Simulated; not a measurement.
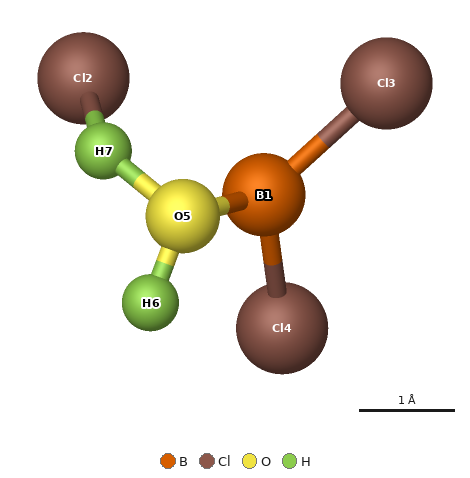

Fig. 1: The starting structure (ball-and-stick view, seen at a tilt; atoms are numbered from 1 in the order of the input).

Molecular dynamics of BH₂Cl₃O (part 1 of 4)

System: BH₂Cl₃O.
Method: RKS B3LYP-D4/def2-mTZVP.

It belongs to a series of runs on one base structure; here: dynamics from the highest image of the converged band. Figures and captions count atoms from 1; the log counts them from 0 in places.

## The input
```yaml
crystal:
  periodic: [false, false, false]
  atoms:
    - { symbol: B, position_ang: [0.054849, -0.356358, -0.162649] }
    - { symbol: Cl, position_ang: [-0.028041, 0.177179, 2.141399] }
    - { symbol: Cl, position_ang: [1.567631, 0.302467, -0.765035] }
    - { symbol: Cl, position_ang: [-1.496776, 0.074275, -0.900949] }
    - { symbol: O, position_ang: [0.135141, -1.737352, 0.379215] }
    - { symbol: H, position_ang: [-0.703874, -2.213536, 0.24875] }
    - { symbol: H, position_ang: [0.120569, -1.276276, 1.47997] }
basis:
  gaussian: { orbitals: def2-mTZVP }
hamiltonian:
  xc: b3lyp
  dispersion: d4
md:
  timestep: 0.5
  n_steps: 200
  ensemble: nve
  temperature: 300.0
  initial_velocities: maxwell_boltzmann
  seed: 8470
```

Hardware: 4 threads of AMD EPYC (Zen 5), 32 GiB of memory available, shared host.

Command:
```bash
dft run input.yaml --threads 4 --pin off --max-ram 5120MiB --backend cpu --events-out ev --progress --plain --runs-dir out
```

## Log
```
Engine: dft, x86_64-unknown-linux-gnu
Functional definition: B3LYP
  parameter a0 = 0.2
  parameter ax = 0.72
  parameter ac = 0.81
  exchange = (1 - a0 - ax)*slater_x + ax*b88_x + a0*exact_x
  correlation = (1 - ac)*vwn_rpa_c + ac*lyp_c
1112 factors; integrals over basis functions are off by at most 6.9e-4 eV
mean field evaluation 1: about -40325.9926 eV, gradient 4.7e1 eV
mean field evaluation 2: about -40320.8665 eV, gradient 7.3e1 eV
mean field evaluation 4: about -40329.4905 eV, gradient 2.4e0 eV
mean field evaluation 8: about -40329.5323 eV, gradient 9.5e-2 eV
mean field evaluation 16: about -40329.5323 eV, gradient 1.3e-5 eV
mean field -40329.53233292 eV, -1482.0829768959 hartree, gradient 1.3e-5 eV, S^2 0.000000; 0 other end points of the search recorded, 0 dependent functions left out
the calculation of the forces begins
reference -40329.53258955 eV, -1482.0829863269 hartree; 33, 33 occupied and 82, 82 virtual orbitals, 1112 factors
md step     0: t =     0.00 fs  T =   300.0 K  F+E_penalty+E_count = -40329.88549878 eV  E_kin = 0.193890 eV  conserved = -40329.69160878 eV  (27 SCF iters)
these checks for a lower state are left out or cut short: starts, cluster_reference, orbital_swaps, neighbouring_geometries, increment
1112 factors; integrals over basis functions are off by at most 6.9e-4 eV
mean field -40329.52955641 eV, -1482.0828748610 hartree, gradient 8.9e-6 eV, S^2 0.000000; 0 other end points of the search recorded, 0 dependent functions left out
the calculation of the forces begins
reference -40329.52981284 eV, -1482.0828842849 hartree; 33, 33 occupied and 82, 82 virtual orbitals, 1112 factors
md step     1: t =     0.50 fs  T =   295.9 K  F+E_penalty+E_count = -40329.88281888 eV  E_kin = 0.191242 eV  conserved = -40329.69157669 eV  (32 SCF iters, 3 dispersion substeps)
[... from here on the SCF iterations and repeated set-up lines of each step are left out, up to the last step ...]
md step     2: t =     1.00 fs  T =   284.9 K  F+E_penalty+E_count = -40329.87558042 eV  E_kin = 0.184117 eV  conserved = -40329.69146323 eV  (32 SCF iters, 3 dispersion substeps)
md step     3: t =     1.50 fs  T =   269.6 K  F+E_penalty+E_count = -40329.86558443 eV  E_kin = 0.174264 eV  conserved = -40329.69132009 eV  (31 SCF iters, 3 dispersion substeps)
md step     4: t =     2.00 fs  T =   253.5 K  F+E_penalty+E_count = -40329.85506500 eV  E_kin = 0.163844 eV  conserved = -40329.69122097 eV  (32 SCF iters, 3 dispersion substeps)
md step     5: t =     2.50 fs  T =   238.8 K  F+E_penalty+E_count = -40329.84556840 eV  E_kin = 0.154354 eV  conserved = -40329.69121430 eV  (31 SCF iters, 3 dispersion substeps)
md step     6: t =     3.00 fs  T =   225.8 K  F+E_penalty+E_count = -40329.83722791 eV  E_kin = 0.145940 eV  conserved = -40329.69128796 eV  (32 SCF iters, 3 dispersion substeps)
md step     7: t =     3.50 fs  T =   212.9 K  F+E_penalty+E_count = -40329.82894437 eV  E_kin = 0.137565 eV  conserved = -40329.69137904 eV  (32 SCF iters, 3 dispersion substeps)
md step     8: t =     4.00 fs  T =   197.9 K  F+E_penalty+E_count = -40329.81932876 eV  E_kin = 0.127909 eV  conserved = -40329.69141974 eV  (32 SCF iters, 3 dispersion substeps)
md step     9: t =     4.50 fs  T =   180.0 K  F+E_penalty+E_count = -40329.80773996 eV  E_kin = 0.116362 eV  conserved = -40329.69137804 eV  (32 SCF iters, 3 dispersion substeps)
md step    10: t =     5.00 fs  T =   160.2 K  F+E_penalty+E_count = -40329.79479858 eV  E_kin = 0.103531 eV  conserved = -40329.69126743 eV  (32 SCF iters, 3 dispersion substeps)
md step    11: t =     5.50 fs  T =   140.9 K  F+E_penalty+E_count = -40329.78220484 eV  E_kin = 0.091074 eV  conserved = -40329.69113050 eV  (32 SCF iters, 3 dispersion substeps)
md step    12: t =     6.00 fs  T =   125.4 K  F+E_penalty+E_count = -40329.77209208 eV  E_kin = 0.081077 eV  conserved = -40329.69101544 eV  (32 SCF iters, 3 dispersion substeps)
md step    13: t =     6.50 fs  T =   116.5 K  F+E_penalty+E_count = -40329.76627391 eV  E_kin = 0.075315 eV  conserved = -40329.69095843 eV  (31 SCF iters, 3 dispersion substeps)
md step    14: t =     7.00 fs  T =   115.6 K  F+E_penalty+E_count = -40329.76566363 eV  E_kin = 0.074687 eV  conserved = -40329.69097632 eV  (32 SCF iters, 3 dispersion substeps)
md step    15: t =     7.50 fs  T =   122.1 K  F+E_penalty+E_count = -40329.77000616 eV  E_kin = 0.078943 eV  conserved = -40329.69106363 eV  (32 SCF iters, 3 dispersion substeps)
md step    16: t =     8.00 fs  T =   134.3 K  F+E_penalty+E_count = -40329.77797021 eV  E_kin = 0.086776 eV  conserved = -40329.69119437 eV  (32 SCF iters, 3 dispersion substeps)
md step    17: t =     8.50 fs  T =   148.9 K  F+E_penalty+E_count = -40329.78757773 eV  E_kin = 0.096251 eV  conserved = -40329.69132650 eV  (28 SCF iters, 3 dispersion substeps)
md step    18: t =     9.00 fs  T =   163.2 K  F+E_penalty+E_count = -40329.79687601 eV  E_kin = 0.105461 eV  conserved = -40329.69141487 eV  (32 SCF iters, 3 dispersion substeps)
md step    19: t =     9.50 fs  T =   175.2 K  F+E_penalty+E_count = -40329.80464205 eV  E_kin = 0.113212 eV  conserved = -40329.69143037 eV  (32 SCF iters, 3 dispersion substeps)
md step    20: t =    10.00 fs  T =   184.8 K  F+E_penalty+E_count = -40329.81081483 eV  E_kin = 0.119436 eV  conserved = -40329.69137914 eV  (31 SCF iters, 3 dispersion substeps)
md step    21: t =    10.50 fs  T =   193.5 K  F+E_penalty+E_count = -40329.81638530 eV  E_kin = 0.125084 eV  conserved = -40329.69130167 eV  (32 SCF iters, 3 dispersion substeps)
md step    22: t =    11.00 fs  T =   203.5 K  F+E_penalty+E_count = -40329.82275932 eV  E_kin = 0.131512 eV  conserved = -40329.69124732 eV  (31 SCF iters, 3 dispersion substeps)
md step    23: t =    11.50 fs  T =   216.2 K  F+E_penalty+E_count = -40329.83099126 eV  E_kin = 0.139753 eV  conserved = -40329.69123795 eV  (31 SCF iters, 3 dispersion substeps)
md step    24: t =    12.00 fs  T =   232.3 K  F+E_penalty+E_count = -40329.84142264 eV  E_kin = 0.150167 eV  conserved = -40329.69125602 eV  (31 SCF iters, 3 dispersion substeps)
md step    25: t =    12.50 fs  T =   251.6 K  F+E_penalty+E_count = -40329.85390364 eV  E_kin = 0.162633 eV  conserved = -40329.69127072 eV  (31 SCF iters, 3 dispersion substeps)
md step    26: t =    13.00 fs  T =   273.8 K  F+E_penalty+E_count = -40329.86823358 eV  E_kin = 0.176960 eV  conserved = -40329.69127343 eV  (32 SCF iters, 3 dispersion substeps)
md step    27: t =    13.50 fs  T =   298.7 K  F+E_penalty+E_count = -40329.88431427 eV  E_kin = 0.193030 eV  conserved = -40329.69128385 eV  (32 SCF iters, 3 dispersion substeps)
md step    28: t =    14.00 fs  T =   325.8 K  F+E_penalty+E_count = -40329.90190676 eV  E_kin = 0.210582 eV  conserved = -40329.69132505 eV  (32 SCF iters, 3 dispersion substeps)
md step    29: t =    14.50 fs  T =   354.2 K  F+E_penalty+E_count = -40329.92032548 eV  E_kin = 0.228928 eV  conserved = -40329.69139783 eV  (32 SCF iters, 3 dispersion substeps)
md step    30: t =    15.00 fs  T =   382.1 K  F+E_penalty+E_count = -40329.93842471 eV  E_kin = 0.246944 eV  conserved = -40329.69148105 eV  (32 SCF iters, 3 dispersion substeps)
md step    31: t =    15.50 fs  T =   407.5 K  F+E_penalty+E_count = -40329.95489467 eV  E_kin = 0.263345 eV  conserved = -40329.69154986 eV  (32 SCF iters, 3 dispersion substeps)
md step    32: t =    16.00 fs  T =   428.6 K  F+E_penalty+E_count = -40329.96862319 eV  E_kin = 0.277032 eV  conserved = -40329.69159101 eV  (31 SCF iters, 3 dispersion substeps)
md step    33: t =    16.50 fs  T =   444.5 K  F+E_penalty+E_count = -40329.97891108 eV  E_kin = 0.287309 eV  conserved = -40329.69160238 eV  (32 SCF iters, 3 dispersion substeps)
md step    34: t =    17.00 fs  T =   454.8 K  F+E_penalty+E_count = -40329.98553848 eV  E_kin = 0.293956 eV  conserved = -40329.69158225 eV  (32 SCF iters, 3 dispersion substeps)
md step    35: t =    17.50 fs  T =   460.0 K  F+E_penalty+E_count = -40329.98882169 eV  E_kin = 0.297300 eV  conserved = -40329.69152167 eV  (27 SCF iters, 3 dispersion substeps)
md step    36: t =    18.00 fs  T =   461.6 K  F+E_penalty+E_count = -40329.98976306 eV  E_kin = 0.298355 eV  conserved = -40329.69140825 eV  (32 SCF iters, 3 dispersion substeps)
md step    37: t =    18.50 fs  T =   462.6 K  F+E_penalty+E_count = -40329.99022441 eV  E_kin = 0.298982 eV  conserved = -40329.69124211 eV  (32 SCF iters, 3 dispersion substeps)
md step    38: t =    19.00 fs  T =   467.0 K  F+E_penalty+E_count = -40329.99287395 eV  E_kin = 0.301817 eV  conserved = -40329.69105728 eV  (32 SCF iters, 3 dispersion substeps)
md step    39: t =    19.50 fs  T =   479.2 K  F+E_penalty+E_count = -40330.00062107 eV  E_kin = 0.309696 eV  conserved = -40329.69092464 eV  (32 SCF iters, 3 dispersion substeps)
md step    40: t =    20.00 fs  T =   502.2 K  F+E_penalty+E_count = -40330.01551355 eV  E_kin = 0.324588 eV  conserved = -40329.69092583 eV  (32 SCF iters, 3 dispersion substeps)
md step    41: t =    20.50 fs  T =   536.0 K  F+E_penalty+E_count = -40330.03751599 eV  E_kin = 0.346411 eV  conserved = -40329.69110474 eV  (32 SCF iters, 3 dispersion substeps)
md step    42: t =    21.00 fs  T =   576.3 K  F+E_penalty+E_count = -40330.06389488 eV  E_kin = 0.372466 eV  conserved = -40329.69142926 eV  (31 SCF iters, 3 dispersion substeps)
md step    43: t =    21.50 fs  T =   615.8 K  F+E_penalty+E_count = -40330.08977069 eV  E_kin = 0.397980 eV  conserved = -40329.69179023 eV  (32 SCF iters, 3 dispersion substeps)
md step    44: t =    22.00 fs  T =   646.5 K  F+E_penalty+E_count = -40330.10984442 eV  E_kin = 0.417810 eV  conserved = -40329.69203463 eV  (31 SCF iters, 3 dispersion substeps)
md step    45: t =    22.50 fs  T =   663.4 K  F+E_penalty+E_count = -40330.12076115 eV  E_kin = 0.428739 eV  conserved = -40329.69202177 eV  (31 SCF iters, 3 dispersion substeps)
md step    46: t =    23.00 fs  T =   667.7 K  F+E_penalty+E_count = -40330.12320278 eV  E_kin = 0.431503 eV  conserved = -40329.69169969 eV  (30 SCF iters, 3 dispersion substeps)
md step    47: t =    23.50 fs  T =   667.4 K  F+E_penalty+E_count = -40330.12252552 eV  E_kin = 0.431344 eV  conserved = -40329.69118162 eV  (31 SCF iters, 3 dispersion substeps)
md step    48: t =    24.00 fs  T =   674.8 K  F+E_penalty+E_count = -40330.12687082 eV  E_kin = 0.436126 eV  conserved = -40329.69074474 eV  (31 SCF iters, 3 dispersion substeps)
md step    49: t =    24.50 fs  T =   699.8 K  F+E_penalty+E_count = -40330.14294278 eV  E_kin = 0.452271 eV  conserved = -40329.69067218 eV  (31 SCF iters, 3 dispersion substeps)
md step    50: t =    25.00 fs  T =   743.9 K  F+E_penalty+E_count = -40330.17183805 eV  E_kin = 0.480807 eV  conserved = -40329.69103085 eV  (31 SCF iters, 3 dispersion substeps)
md step    51: t =    25.50 fs  T =   799.1 K  F+E_penalty+E_count = -40330.20809195 eV  E_kin = 0.516480 eV  conserved = -40329.69161233 eV  (31 SCF iters, 3 dispersion substeps)
md step    52: t =    26.00 fs  T =   852.0 K  F+E_penalty+E_count = -40330.24276106 eV  E_kin = 0.550656 eV  conserved = -40329.69210489 eV  (30 SCF iters, 3 dispersion substeps)
md step    53: t =    26.50 fs  T =   890.9 K  F+E_penalty+E_count = -40330.26811726 eV  E_kin = 0.575815 eV  conserved = -40329.69230268 eV  (28 SCF iters, 3 dispersion substeps)
md step    54: t =    27.00 fs  T =   910.9 K  F+E_penalty+E_count = -40330.28089496 eV  E_kin = 0.588720 eV  conserved = -40329.69217509 eV  (30 SCF iters, 3 dispersion substeps)
md step    55: t =    27.50 fs  T =   914.6 K  F+E_penalty+E_count = -40330.28291861 eV  E_kin = 0.591102 eV  conserved = -40329.69181706 eV  (30 SCF iters, 3 dispersion substeps)
md step    56: t =    28.00 fs  T =   910.3 K  F+E_penalty+E_count = -40330.27970705 eV  E_kin = 0.588326 eV  conserved = -40329.69138091 eV  (30 SCF iters, 3 dispersion substeps)
md step    57: t =    28.50 fs  T =   908.3 K  F+E_penalty+E_count = -40330.27807618 eV  E_kin = 0.587047 eV  conserved = -40329.69102949 eV  (31 SCF iters, 3 dispersion substeps)
md step    58: t =    29.00 fs  T =   917.0 K  F+E_penalty+E_count = -40330.28354813 eV  E_kin = 0.592655 eV  conserved = -40329.69089279 eV  (32 SCF iters, 3 dispersion substeps)
md step    59: t =    29.50 fs  T =   939.6 K  F+E_penalty+E_count = -40330.29829069 eV  E_kin = 0.607264 eV  conserved = -40329.69102689 eV  (31 SCF iters, 3 dispersion substeps)
md step    60: t =    30.00 fs  T =   973.0 K  F+E_penalty+E_count = -40330.32024198 eV  E_kin = 0.628848 eV  conserved = -40329.69139382 eV  (30 SCF iters, 3 dispersion substeps)
md step    61: t =    30.50 fs  T =  1008.6 K  F+E_penalty+E_count = -40330.34371823 eV  E_kin = 0.651841 eV  conserved = -40329.69187770 eV  (30 SCF iters, 3 dispersion substeps)
md step    62: t =    31.00 fs  T =  1035.1 K  F+E_penalty+E_count = -40330.36128146 eV  E_kin = 0.668968 eV  conserved = -40329.69231317 eV  (31 SCF iters, 3 dispersion substeps)
md step    63: t =    31.50 fs  T =  1042.7 K  F+E_penalty+E_count = -40330.36640200 eV  E_kin = 0.673888 eV  conserved = -40329.69251407 eV  (30 SCF iters, 3 dispersion substeps)
md step    64: t =    32.00 fs  T =  1027.5 K  F+E_penalty+E_count = -40330.35637888 eV  E_kin = 0.664050 eV  conserved = -40329.69232857 eV  (30 SCF iters, 3 dispersion substeps)
md step    65: t =    32.50 fs  T =   994.6 K  F+E_penalty+E_count = -40330.33453986 eV  E_kin = 0.642782 eV  conserved = -40329.69175831 eV  (30 SCF iters, 3 dispersion substeps)
md step    66: t =    33.00 fs  T =   957.6 K  F+E_penalty+E_count = -40330.30993670 eV  E_kin = 0.618865 eV  conserved = -40329.69107176 eV  (31 SCF iters, 3 dispersion substeps)
md step    67: t =    33.50 fs  T =   932.1 K  F+E_penalty+E_count = -40330.29310251 eV  E_kin = 0.602388 eV  conserved = -40329.69071417 eV  (31 SCF iters, 3 dispersion substeps)
md step    68: t =    34.00 fs  T =   926.0 K  F+E_penalty+E_count = -40330.28944599 eV  E_kin = 0.598485 eV  conserved = -40329.69096126 eV  (30 SCF iters, 3 dispersion substeps)
md step    69: t =    34.50 fs  T =   934.0 K  F+E_penalty+E_count = -40330.29528557 eV  E_kin = 0.603638 eV  conserved = -40329.69164787 eV  (30 SCF iters, 3 dispersion substeps)
md step    70: t =    35.00 fs  T =   940.7 K  F+E_penalty+E_count = -40330.30028680 eV  E_kin = 0.607974 eV  conserved = -40329.69231248 eV  (30 SCF iters, 3 dispersion substeps)
md step    71: t =    35.50 fs  T =   931.0 K  F+E_penalty+E_count = -40330.29428061 eV  E_kin = 0.601701 eV  conserved = -40329.69257959 eV  (30 SCF iters, 3 dispersion substeps)
md step    72: t =    36.00 fs  T =   898.4 K  F+E_penalty+E_count = -40330.27301277 eV  E_kin = 0.580644 eV  conserved = -40329.69236833 eV  (27 SCF iters, 3 dispersion substeps)
md step    73: t =    36.50 fs  T =   847.5 K  F+E_penalty+E_count = -40330.23959025 eV  E_kin = 0.547751 eV  conserved = -40329.69183890 eV  (32 SCF iters, 3 dispersion substeps)
md step    74: t =    37.00 fs  T =   790.5 K  F+E_penalty+E_count = -40330.20216980 eV  E_kin = 0.510924 eV  conserved = -40329.69124580 eV  (32 SCF iters, 3 dispersion substeps)
md step    75: t =    37.50 fs  T =   741.5 K  F+E_penalty+E_count = -40330.17002624 eV  E_kin = 0.479205 eV  conserved = -40329.69082098 eV  (32 SCF iters, 3 dispersion substeps)
md step    76: t =    38.00 fs  T =   710.5 K  F+E_penalty+E_count = -40330.14988162 eV  E_kin = 0.459182 eV  conserved = -40329.69069949 eV  (32 SCF iters, 3 dispersion substeps)
md step    77: t =    38.50 fs  T =   700.6 K  F+E_penalty+E_count = -40330.14371741 eV  E_kin = 0.452825 eV  conserved = -40329.69089257 eV  (32 SCF iters, 3 dispersion substeps)
md step    78: t =    39.00 fs  T =   707.5 K  F+E_penalty+E_count = -40330.14854991 eV  E_kin = 0.457243 eV  conserved = -40329.69130695 eV  (31 SCF iters, 3 dispersion substeps)
md step    79: t =    39.50 fs  T =   721.2 K  F+E_penalty+E_count = -40330.15788974 eV  E_kin = 0.466098 eV  conserved = -40329.69179154 eV  (30 SCF iters, 3 dispersion substeps)
md step    80: t =    40.00 fs  T =   730.3 K  F+E_penalty+E_count = -40330.16419160 eV  E_kin = 0.472023 eV  conserved = -40329.69216871 eV  (30 SCF iters, 3 dispersion substeps)
md step    81: t =    40.50 fs  T =   726.4 K  F+E_penalty+E_count = -40330.16174723 eV  E_kin = 0.469493 eV  conserved = -40329.69225399 eV  (32 SCF iters, 3 dispersion substeps)
md step    82: t =    41.00 fs  T =   708.1 K  F+E_penalty+E_count = -40330.14956748 eV  E_kin = 0.457646 eV  conserved = -40329.69192099 eV  (32 SCF iters, 3 dispersion substeps)
md step    83: t =    41.50 fs  T =   683.7 K  F+E_penalty+E_count = -40330.13313157 eV  E_kin = 0.441889 eV  conserved = -40329.69124285 eV  (32 SCF iters, 3 dispersion substeps)
md step    84: t =    42.00 fs  T =   669.0 K  F+E_penalty+E_count = -40330.12296660 eV  E_kin = 0.432383 eV  conserved = -40329.69058368 eV  (31 SCF iters, 3 dispersion substeps)
md step    85: t =    42.50 fs  T =   678.6 K  F+E_penalty+E_count = -40330.12901773 eV  E_kin = 0.438601 eV  conserved = -40329.69041664 eV  (31 SCF iters, 3 dispersion substeps)
md step    86: t =    43.00 fs  T =   716.1 K  F+E_penalty+E_count = -40330.15370076 eV  E_kin = 0.462789 eV  conserved = -40329.69091221 eV  (32 SCF iters, 3 dispersion substeps)
md step    87: t =    43.50 fs  T =   770.1 K  F+E_penalty+E_count = -40330.18948657 eV  E_kin = 0.497739 eV  conserved = -40329.69174787 eV  (32 SCF iters, 3 dispersion substeps)
md step    88: t =    44.00 fs  T =   822.0 K  F+E_penalty+E_count = -40330.22363072 eV  E_kin = 0.531236 eV  conserved = -40329.69239468 eV  (31 SCF iters, 3 dispersion substeps)
md step    89: t =    44.50 fs  T =   856.4 K  F+E_penalty+E_count = -40330.24604123 eV  E_kin = 0.553510 eV  conserved = -40329.69253094 eV  (31 SCF iters, 3 dispersion substeps)
md step    90: t =    45.00 fs  T =   869.7 K  F+E_penalty+E_count = -40330.25429605 eV  E_kin = 0.562113 eV  conserved = -40329.69218266 eV  (27 SCF iters, 3 dispersion substeps)
md step    91: t =    45.50 fs  T =   869.4 K  F+E_penalty+E_count = -40330.25348076 eV  E_kin = 0.561874 eV  conserved = -40329.69160635 eV  (31 SCF iters, 3 dispersion substeps)
md step    92: t =    46.00 fs  T =   868.4 K  F+E_penalty+E_count = -40330.25236906 eV  E_kin = 0.561260 eV  conserved = -40329.69110866 eV  (32 SCF iters, 3 dispersion substeps)
md step    93: t =    46.50 fs  T =   878.5 K  F+E_penalty+E_count = -40330.25867712 eV  E_kin = 0.567772 eV  conserved = -40329.69090526 eV  (31 SCF iters, 3 dispersion substeps)
md step    94: t =    47.00 fs  T =   904.5 K  F+E_penalty+E_count = -40330.27564176 eV  E_kin = 0.584591 eV  conserved = -40329.69105088 eV  (32 SCF iters, 3 dispersion substeps)
md step    95: t =    47.50 fs  T =   943.2 K  F+E_penalty+E_count = -40330.30106096 eV  E_kin = 0.609604 eV  conserved = -40329.69145726 eV  (30 SCF iters, 3 dispersion substeps)
md step    96: t =    48.00 fs  T =   985.0 K  F+E_penalty+E_count = -40330.32859316 eV  E_kin = 0.636626 eV  conserved = -40329.69196699 eV  (31 SCF iters, 3 dispersion substeps)
md step    97: t =    48.50 fs  T =  1017.9 K  F+E_penalty+E_count = -40330.35025368 eV  E_kin = 0.657844 eV  conserved = -40329.69241008 eV  (31 SCF iters, 3 dispersion substeps)
md step    98: t =    49.00 fs  T =  1031.4 K  F+E_penalty+E_count = -40330.35919594 eV  E_kin = 0.666576 eV  conserved = -40329.69262031 eV  (30 SCF iters, 3 dispersion substeps)
md step    99: t =    49.50 fs  T =  1021.1 K  F+E_penalty+E_count = -40330.35240571 eV  E_kin = 0.659949 eV  conserved = -40329.69245634 eV  (32 SCF iters, 3 dispersion substeps)
md step   100: t =    50.00 fs  T =   991.6 K  F+E_penalty+E_count = -40330.33279620 eV  E_kin = 0.640894 eV  conserved = -40329.69190185 eV  (31 SCF iters, 3 dispersion substeps)
```

The B3LYP-D4/def2-mTZVP dynamics run behind this (7 atoms in its input) needed 2.6 min (wall time) on 4 threads of AMD EPYC 9R45 (Zen 5). The machine was shared, and the program was a development build.
